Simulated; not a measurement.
# YMn3: magnetic order and moments

Aim, for YMn3: find which magnetic order is lowest.

Computed with an electronic-structure code (DFT PBE, scalar-relativistic, plane waves, PAW for the base; runs at other levels say so in their headings and inputs, unless a step's input says otherwise).

1 further run of the same task is left out (it didn't finish).

### 1 Starting point

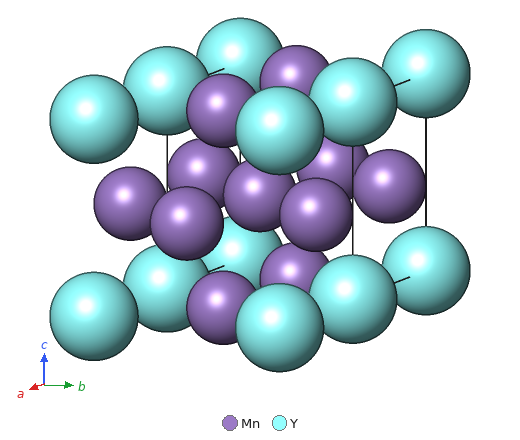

The starting structure, seen slightly off an axis (manganese light purple, yttrium teal). 2×1×1 cells are drawn. Atoms on the faces are drawn again on the opposite ones.

Coordinates:

```cif
data_structure
_symmetry_space_group_name_H-M 'Pm-3m'
_symmetry_Int_Tables_number 221
_cell_length_a 4.1009
_cell_length_b 4.1009
_cell_length_c 4.1009
_cell_angle_alpha 90.000
_cell_angle_beta 90.000
_cell_angle_gamma 90.000
_cell_volume 68.96
loop_
_atom_site_label
_atom_site_type_symbol
_atom_site_symmetry_multiplicity
_atom_site_Wyckoff_symbol
_atom_site_fract_x
_atom_site_fract_y
_atom_site_fract_z
_atom_site_occupancy
Mn1 Mn 3 c 0.00000 0.50000 0.50000 1
Y1 Y 1 a 0.00000 0.00000 0.00000 1
```

It is the result of an earlier relaxation at this level (volume 17.24 Å³/atom; gap on the mesh: none (metal), site moments up to 3.3 μB).

This is a hypothetical structure, made by putting the elements on a prototype's sites.

### 2 Magnetic start with r2SCAN: no spin polarisation

File input.yaml:

```yaml
crystal:
  lattice:
    - [4.1008586498, 0.0, 0.0]
    - [0.0, 4.1008586498, 0.0]
    - [0.0, 0.0, 4.1008586498]
  atoms:
    - { symbol: Mn, position: [0.0, 0.5, 0.5] }
    - { symbol: Mn, position: [0.5, 0.0, 0.5] }
    - { symbol: Mn, position: [0.5, 0.5, 0.0] }
    - { symbol: "Y", position: [0.0, 0.0, 0.0] }
basis:
  ecutwfc: 500
kpoints:
  mp_grid: { grid: [10, 10, 10] }
hamiltonian:
  xc: r2scan
scf:
  occupations: { method: gaussian, width: 0.1 }
  lower_state_search: "off"
output:
  forces: true
  stress: true
  eigenvalues: true
```

Run with:

```console
$ dft run input.yaml --threads 1 --pin off --max-ram 2560MiB --backend cpu --events-out ev --progress --plain --runs-dir out
```

The program printed, shortened:

```text
Warning: RAYON_NUM_THREADS=1 ignored (pool sized by the plan → 1); use --threads N
[...]
Pseudopotentials: kind: paw
Pseudopotential: Mn, paw, valence charge 15, recommended cutoff 500 eV (meta_gga), Mn.paw
Pseudopotential: Y, paw, valence charge 11, recommended cutoff 500 eV (meta_gga), Y.paw
Functional definition: r2SCAN
[...]
Crystal: 4 atoms, lattice volume = 68.964 Å³
Basis set: ecut = 500 eV, 1743 PW (Γ), exchange–correlation on 120×120×120 points (64 copies of the dense FFT grid, shifted against one another)
Bands: 34, of which v1, the nominal top of the filled ones, is band 28 counted from 1 (27 counted from 0)
Symmetry: 48 space group operations
Space group: Pm-3m (ITA 221), of the structure as read, at distance tolerance 4.1e-5 Å
k-points: 56 of 1000
[...]
SCF iter   1: F=-15565.658601 eV  HF=-15565.529974 eV  |F-HF|=1.29e-1  |Δ(HF+E_count)|=         —  Δρ=1.62e-2  dr2=5.40e-2  dr2_τ=8.43e-2  ethr=1.77e-3  ⟨swp⟩=4.6  Hψ=6549  notcnv=0
[...]
SCF iter  10: F=-15565.719517 eV  HF=-15565.719517 eV  |F-HF|=6.81e-9  |Δ(HF+E_count)|=   5.44e-8  Δρ=3.30e-6  dr2=1.01e-8  dr2_τ=2.46e-10  ethr=1.79e-10  ⟨swp⟩=4.4  Hψ=7603  notcnv=0
[...]
SCF converged after 10 iterations
Free energy (F): -15565.719517 eV
[...]
E sigma→0 (E₀):  -15565.688316 eV
Entropy (-TS):   -0.062403 eV (-15.601 meV/atom)
Fermi energy:    13.148871 eV
[...]
--- Forces (eV/Å), atoms counted from 1 ---
  atom   1  Mn     0.00000000    -0.00000000    -0.00000000
  atom   2  Mn    -0.00000000    -0.00000000     0.00000000
  atom   3  Mn    -0.00000000    -0.00000000    -0.00000000
  atom   4  Y     -0.00000000     0.00000000    -0.00000000
[...]
--- Stress (GPa, compression-positive) ---
      -17.971407      -0.000000       0.000000
        0.000000     -17.971407       0.000000
        0.000000       0.000000     -17.971407
  P = ⅓ Tr σ = -17.9714 GPa (-179.714 kbar)
--- Band table (eV; the first three rows and the last of 56) ---
[...]
```

Run time: 16 s. Hardware: 1 thread of Arm Neoverse V2, shared host; peak memory 0.53 GiB.

Read-out: -3891.4221 eV/atom at zero smearing, pressure -17.97 GPa and no gap on the mesh.

### 3 Start: ferromagnetic, with r2SCAN

Changes to input.yaml since step 2:

```diff
@@ -6,5 +6,5 @@
   atoms:
-    - { symbol: Mn, position: [0.0, 0.5, 0.5] }
-    - { symbol: Mn, position: [0.5, 0.0, 0.5] }
-    - { symbol: Mn, position: [0.5, 0.5, 0.0] }
+    - { symbol: Mn, position: [0.0, 0.5, 0.5], spin: 4.0 }
+    - { symbol: Mn, position: [0.5, 0.0, 0.5], spin: 4.0 }
+    - { symbol: Mn, position: [0.5, 0.5, 0.0], spin: 4.0 }
     - { symbol: "Y", position: [0.0, 0.0, 0.0] }
@@ -23 +23,4 @@
   eigenvalues: true
+  populations: true
+magnetization:
+  spin_polarized: true
```

Run with:

```console
$ dft run input.yaml --threads 1 --pin off --max-ram 2560MiB --backend cpu --events-out ev --progress --plain --runs-dir out
```

The program printed:

```text
Warning: RAYON_NUM_THREADS=1 ignored (pool sized by the plan → 1); use --threads N
Engine: dft, aarch64-unknown-linux-gnu
[... 4 set-up lines as earlier in the session ...]
  parameter k0 = 0.174
  parameter k1 = 0.065
  parameter a1 = 4.9479
  exchange = r2scan_x(k0 = k0, k1 = k1, a1 = a1)
  correlation = r2scan_c
Crystal: 4 atoms, lattice volume = 68.964 Å³
Basis set: ecut = 500 eV, 1743 PW (Γ), exchange–correlation on 120×120×120 points (64 copies of the dense FFT grid, shifted against one another)
Bands: 41, of which v1, the nominal top of the filled ones, is band 28 counted from 1 (27 counted from 0)
[... 2 set-up lines as earlier in the session ...]
Magnetic group: BNS 221.92 (UNI 1594), of the structure as read, at distance tolerance 4.1e-5 Å
k-points: 56 of 1000
Non-local potential: Mn, projectors of the file, l = 0: 3, l = 1: 2, l = 2: 3, l = 3: 1
Non-local potential: Y, projectors of the file, l = 0: 3, l = 1: 2, l = 2: 2, l = 3: 1
PAW form: soft (Blöchl's): semilocal exchange-correlation on the pseudo side does not see the compensation charge
PAW frozen core: Mn, regenerated for the run's functional (the file was generated under x = pbe(κ = 0.804, μ = 0.2195149727645171), c = pbe(β = 0.06672455060314922))
PAW frozen core: Y, regenerated for the run's functional (the file was generated under x = pbe(κ = 0.804, μ = 0.2195149727645171), c = pbe(β = 0.06672455060314922))
PAW one-centre angular grid: Mn, 590 points (default); XC on 160 Gauss nodes
PAW one-centre angular grid: Y, 590 points (default); XC on 160 Gauss nodes
Initial density: superposition of atomic densities (chi_scale 0.1, normalization cell)
Starting moments: Σ|m| = 12 μB on 3 of 4 sites
Initial wavefunctions: pseudopotential atomic-orbital guess
Functional: x = r2scan, c = r2scan; τ floored in thin density (d = 2e-4 eV/Å³)
iter 1 solved again at ethr=4.30e-4 eV; its pass at ethr=3.10e-3 eV (dr2=2.41e-1 eV) is discarded
SCF iter   1: F=-15570.679186 eV  HF=-15570.137177 eV  |F-HF|=5.42e-1  |Δ(HF+E_count)|=         —  Δρ=1.84e-2 (↑1.56e-2 ↓1.84e-2)  dr2=2.41e-1  dr2_τ=2.03e-2  dr2_m=1.38e-1  M=10.317 μB ∫|m|=11.194 μB  β_m=0.30  ethr=4.30e-4  ⟨swp⟩=1.0  Hψ=21028  notcnv=0
preconditioner: auto → Kerker (q_TF=auto, 2.635 Å⁻¹)  [metal: Δε(μ)=0.005 eV  Ē_g=10.167 eV  σ=0.100 eV  W_gap=0.03  n_scr=18 (ndim 8)  ℏωp=24.5 eV  f_vac=0.000  D(μ)=3.41/eV (n_scr^D=26)]
spin=Collinear: Kerker preconditioning applied to the charge; magnetization (m = ρ↑ − ρ↓) channel mixes plain (no charge-response kernel on spin).
SCF iter   2: F=-15570.815395 eV  HF=-15570.600771 eV  |F-HF|=2.15e-1  |Δ(HF+E_count)|=   4.64e-1  Δρ=1.64e-2 (↑1.31e-2 ↓1.64e-2)  dr2=1.73e-1  dr2_τ=1.52e-3  dr2_m=1.08e-1  M=10.076 μB ∫|m|=11.110 μB  β_m=1.20  ethr=4.30e-4  ⟨swp⟩=2.1  Hψ=7932  notcnv=0
Mixer restart at iter 2: flushing history
spin-set hold released at iteration 2 (the charge has settled, or the pull on large starting moments outlasts its swing): the magnetisation degrees of freedom join the quasi-Newton model from the next iteration; the mixer history was flushed
SCF iter   3: F=-15570.921578 eV  HF=-15570.926309 eV  |F-HF|=4.73e-3  |Δ(HF+E_count)|=   3.26e-1  Δρ=9.68e-3 (↑9.68e-3 ↓6.77e-3)  dr2=1.26e-1  dr2_τ=7.76e-4  dr2_m=2.03e-2  M=9.837 μB ∫|m|=11.325 μB  β_m=1.20  ethr=3.10e-4  ⟨swp⟩=2.5  Hψ=9682  notcnv=0  defer=57  κ⁻¹=1.0e0(r=1)
SCF iter   4: F=-15570.951838 eV  HF=-15570.963857 eV  |F-HF|=1.20e-2  |Δ(HF+E_count)|=   3.75e-2  Δρ=4.83e-3 (↑4.64e-3 ↓4.83e-3)  dr2=7.52e-2  dr2_τ=4.36e-4  dr2_m=2.11e-4  M=9.803 μB ∫|m|=11.384 μB  β_m=1.20  ethr=2.26e-4  ⟨swp⟩=2.0  Hψ=6910  notcnv=0  defer=194  κ⁻¹=1.0e-1(r=2)
SCF iter   5: F=-15570.978153 eV  HF=-15570.976651 eV  |F-HF|=1.50e-3  |Δ(HF+E_count)|=   1.28e-2  Δρ=3.08e-3 (↑3.08e-3 ↓2.03e-3)  dr2=1.42e-2  dr2_τ=9.61e-5  dr2_m=1.39e-3  M=9.769 μB ∫|m|=11.457 μB  β_m=1.20  ethr=1.34e-4  ⟨swp⟩=2.1  Hψ=7489  notcnv=0  defer=206  κ⁻¹=1.9e-2(r=3)
SCF iter   6: F=-15570.983878 eV  HF=-15570.983759 eV  |F-HF|=1.18e-4  |Δ(HF+E_count)|=   7.11e-3  Δρ=1.02e-3 (↑1.02e-3 ↓9.59e-4)  dr2=2.23e-3  dr2_τ=2.56e-5  dr2_m=1.25e-5  M=9.791 μB ∫|m|=11.439 μB  β_m=1.20  ethr=2.54e-5  ⟨swp⟩=2.0  Hψ=7232  notcnv=0  defer=206  κ⁻¹=3.6e-3(r=4)
SCF iter   7: F=-15570.984288 eV  HF=-15570.984099 eV  |F-HF|=1.89e-4  |Δ(HF+E_count)|=   3.39e-4  Δρ=5.67e-4 (↑4.24e-4 ↓5.67e-4)  dr2=4.39e-4  dr2_τ=6.78e-6  dr2_m=1.71e-5  M=9.795 μB ∫|m|=11.438 μB  β_m=1.20  ethr=3.98e-6  ⟨swp⟩=2.0  Hψ=6261  notcnv=0  defer=206  κ⁻¹=1.2e-3(r=5)
SCF iter   8: F=-15570.984294 eV  HF=-15570.984265 eV  |F-HF|=2.97e-5  |Δ(HF+E_count)|=   1.66e-4  Δρ=2.61e-4 (↑2.39e-4 ↓2.61e-4)  dr2=1.35e-4  dr2_τ=2.05e-6  dr2_m=5.73e-7  M=9.795 μB ∫|m|=11.442 μB  β_m=1.20  ethr=7.84e-7  ⟨swp⟩=1.6  Hψ=5147  notcnv=0  defer=206  κ⁻¹=2.6e-4(r=6)
SCF iter   9: F=-15570.984325 eV  HF=-15570.984317 eV  |F-HF|=7.23e-6  |Δ(HF+E_count)|=   5.28e-5  Δρ=7.10e-5 (↑6.73e-5 ↓7.10e-5)  dr2=1.05e-5  dr2_τ=1.60e-7  dr2_m=5.89e-8  M=9.796 μB ∫|m|=11.443 μB  β_m=1.20  ethr=2.41e-7  ⟨swp⟩=2.1  Hψ=6614  notcnv=0  defer=206  κ⁻¹=2.4e-5(r=7)
SCF iter  10: F=-15570.984334 eV  HF=-15570.984324 eV  |F-HF|=9.20e-6  |Δ(HF+E_count)|=   6.86e-6  Δρ=6.04e-5 (↑6.04e-5 ↓5.82e-5)  dr2=6.64e-6  dr2_τ=9.61e-8  dr2_m=8.34e-9  M=9.795 μB ∫|m|=11.443 μB  β_m=1.20  ethr=1.87e-8  ⟨swp⟩=2.0  Hψ=6180  notcnv=0  defer=246  κ⁻¹=5.0e-6(r=8)
SCF iter  11: F=-15570.984335 eV  HF=-15570.984337 eV  |F-HF|=1.61e-6  |Δ(HF+E_count)|=   1.27e-5  Δρ=2.97e-5 (↑2.42e-5 ↓2.97e-5)  dr2=2.18e-6  dr2_τ=9.94e-9  dr2_m=4.86e-8  M=9.795 μB ∫|m|=11.444 μB  β_m=1.20  ethr=1.18e-8  ⟨swp⟩=2.0  Hψ=7422  notcnv=0  defer=246  κ⁻¹=2.6e-6(r=8)
SCF iter  12: F=-15570.984336 eV  HF=-15570.984336 eV  |F-HF|=1.62e-7  |Δ(HF+E_count)|=   1.14e-6  Δρ=1.63e-5 (↑1.63e-5 ↓1.59e-5)  dr2=4.70e-7  dr2_τ=9.64e-9  dr2_m=4.59e-9  M=9.795 μB ∫|m|=11.443 μB  β_m=1.20  ethr=3.89e-9  ⟨swp⟩=2.0  Hψ=5667  notcnv=0  defer=246  κ⁻¹=2.4e-6(r=8)
SCF iter  13: F=-15570.984336 eV  HF=-15570.984336 eV  |F-HF|=3.73e-7  |Δ(HF+E_count)|=   1.19e-7  Δρ=8.99e-6 (↑6.34e-6 ↓8.99e-6)  dr2=6.40e-8  dr2_τ=2.74e-9  dr2_m=4.48e-9  M=9.795 μB ∫|m|=11.443 μB  β_m=1.20  ethr=1.79e-10  ⟨swp⟩=7.9  Hψ=20212  notcnv=0  κ⁻¹=2.9e-6(r=8)
SCF iter  14: F=-15570.984336 eV  HF=-15570.984336 eV  |F-HF|=1.00e-7  |Δ(HF+E_count)|=   3.21e-7  Δρ=7.46e-6 (↑7.46e-6 ↓5.34e-6)  dr2=7.31e-8  dr2_τ=6.48e-10  dr2_m=1.13e-9  M=9.795 μB ∫|m|=11.443 μB  β_m=1.20  ethr=1.14e-10  ⟨swp⟩=5.0  Hψ=17674  notcnv=0  κ⁻¹=5.5e-6(r=8)
SCF iter  15: F=-15570.984336 eV  HF=-15570.984336 eV  |F-HF|=3.39e-8  |Δ(HF+E_count)|=   8.24e-8  Δρ=4.39e-6 (↑4.39e-6 ↓2.96e-6)  dr2=2.44e-8  dr2_τ=2.48e-10  dr2_m=5.43e-10  M=9.795 μB ∫|m|=11.443 μB  ethr=1.14e-10  ⟨swp⟩=3.4  Hψ=11477  notcnv=0
SCF 1 converged in 15 iterations: F = -15570.984336 eV  dr2 = 2.44e-8
this state was not tested for a lower state beside it, because the mixer in use, unlike msr1, does not test its closes by its own steps (another_mixer; see scf.mixing.algorithm and scf.lower_state_search)
SCF converged after 15 iterations
Magnetization: 9.7954 μB (32.8977 up, 23.1023 down)
Absolute magnetization: 11.4433 μB (∫|ρ↑−ρ↓|, with the PAW one-centre terms)
Spin contamination: 0.8489 ħ² per cell (⟨S²⟩ above its minimum at these occupations)
Per-site moments (μB) at R_I (Å): [(3.523420130052521, 1.1961447959839495), (3.5234201300525223, 1.1961447959839495), (3.5234201300525214, 1.1961447959839495), (-0.3449929177928118, 1.1961447959839495)]
Free energy (F): -15570.984336 eV
Harris-Foulkes:  -15570.984336 eV  (|F-HF|=3.39e-8)
Internal energy: -15570.975771 eV  (E = F + TS)
E sigma→0 (E₀):  -15570.980054 eV
Entropy (-TS):   -0.008565 eV (-2.141 meV/atom)
Fermi energy:    13.969935 eV
--- Per-component energies (eV) ---
  E_band       = -885.604799
  E_kinetic    = 1215.464713
  E_local      = -6662.447358  (includes V_loc(G=0)·N_el)
  E_nonlocal   = 797.571623
  E_hartree    = 2716.839325
  E_xc         = -494.404040
  E_vxc        = -702.549469  (∫ρ·V_xc dr)
  E_paw        = -6784.621211  (= ΣΔE_a)
  E_vpaw       = -1012.438027  (= ΣTr[D̂ρ^β])
  E_aug_tail   = -0.000010  (compensation charges beyond the density's cutoff)
  E_vtau       = 45.099685  (kinetic-family band-sum trace: ∫τ·v_τ [+ j·A + Jᵃ·Aᵃ] dr)
  E_ewald      = -6358.375730
  E_core_change = -1.003083  (= ΣΔE_core)
  E_smearing   = -0.008565  (= −TS)
  E_closure    = 0.000000  (closes the sum)
  Σ components = -15570.984336   (vs F -15570.984336, Δ=0.00e0)
--- Forces (eV/Å), atoms counted from 1 ---
  atom   1  Mn     0.00000000     0.00000000    -0.00000000
  atom   2  Mn     0.00000000    -0.00000000    -0.00000000
  atom   3  Mn     0.00000000    -0.00000000     0.00000000
  atom   4  Y     -0.00000000    -0.00000000    -0.00000000
  max |Σ_I F_I| component: 1.04e-28 eV/Å
--- Stress (GPa, compression-positive) ---
        2.741211       0.000000       0.000000
        0.000000       2.741211       0.000000
        0.000000       0.000000       2.741211
  P = ⅓ Tr σ = 2.7412 GPa (27.412 kbar)
--- Band table (eV; the first three rows and the last of 112) ---
  k-point 0 ↑: bands = ["-70.4935", "-70.4738", "-70.4738", "-38.0423", "-38.0423", "-38.0423", "-38.0160", "-38.0160", "-38.0160", "-37.8233", "-37.8233", "-37.8233", "-29.0551", "-8.4833", "-8.4833", "-8.4833", "6.8447", "9.3988", "9.3988", "9.6144", "9.8925", "9.8925", "9.8925", "11.2564", "11.2564", "11.2564", "11.9476", "11.9476", "12.3559", "12.7887", "12.7887", "12.7887", "16.0820", "16.0820", "16.0820", "16.2540", "16.2540", "19.0980", "19.0980", "19.0980", "22.7729"]
  k-point 1 ↑: bands = ["-70.4930", "-70.4742", "-70.4738", "-38.0414", "-38.0414", "-38.0414", "-38.0164", "-38.0164", "-38.0161", "-37.8244", "-37.8238", "-37.8238", "-29.0544", "-8.4961", "-8.4837", "-8.4837", "6.9603", "9.4488", "9.4634", "9.6545", "9.9240", "9.9373", "9.9373", "11.2228", "11.2757", "11.2757", "11.9135", "11.9494", "12.3194", "12.6645", "12.6645", "12.7888", "15.1143", "16.0692", "16.0692", "16.2235", "16.9665", "19.0799", "19.1138", "19.1138", "22.5726"]
  k-point 2 ↑: bands = ["-70.4918", "-70.4754", "-70.4738", "-38.0391", "-38.0389", "-38.0389", "-38.0174", "-38.0174", "-38.0163", "-37.8275", "-37.8251", "-37.8251", "-29.0524", "-8.5292", "-8.4848", "-8.4848", "7.2975", "9.5676", "9.6474", "9.7731", "10.0154", "10.0697", "10.0697", "11.1260", "11.3253", "11.3253", "11.8169", "11.9488", "12.2150", "12.3517", "12.3517", "12.7890", "13.9362", "15.9618", "15.9618", "16.1381", "17.5246", "19.0330", "19.2998", "19.2998", "21.6655"]
  k-point 55 ↓: bands = ["-65.5384", "-65.5384", "-65.5384", "-33.1390", "-33.1390", "-33.1390", "-33.0566", "-33.0243", "-33.0243", "-33.0243", "-32.8917", "-32.8917", "-29.2925", "-8.9038", "-8.9038", "-8.9038", "10.7374", "10.7374", "10.7374", "12.8654", "12.9632", "14.3723", "14.3723", "14.3723", "14.9632", "14.9632", "14.9632", "15.6280", "15.6280", "15.6539", "15.6539", "15.6539", "17.1134", "17.1134", "17.1134", "18.4175", "18.4175", "18.4175", "19.8386", "19.8386", "23.3895"]
--- Löwdin populations: 4 sites ---
  site symbol       q [e]    m [muB]
     0     Mn     14.5390     3.6909
     1     Mn     14.5390     3.6909
     2     Mn     14.5390     3.6909
     3      Y     11.6822    -0.9763
  spilling = 0.012511 (of n_electrons = 56.000000)
```

Wall time 55 s (1 thread of Arm Neoverse V2, shared host); peak memory 0.65 GiB.

This run gives -3892.7450 eV/atom at zero smearing, pressure 2.74 GPa and no gap on the mesh. Site moments in spheres: Mn +3.52 (×3), Y -0.34 μB; cell moment 9.80 μB. The log warns that the state wasn't tested for a lower one.

(Continued in part 2 of 2.)
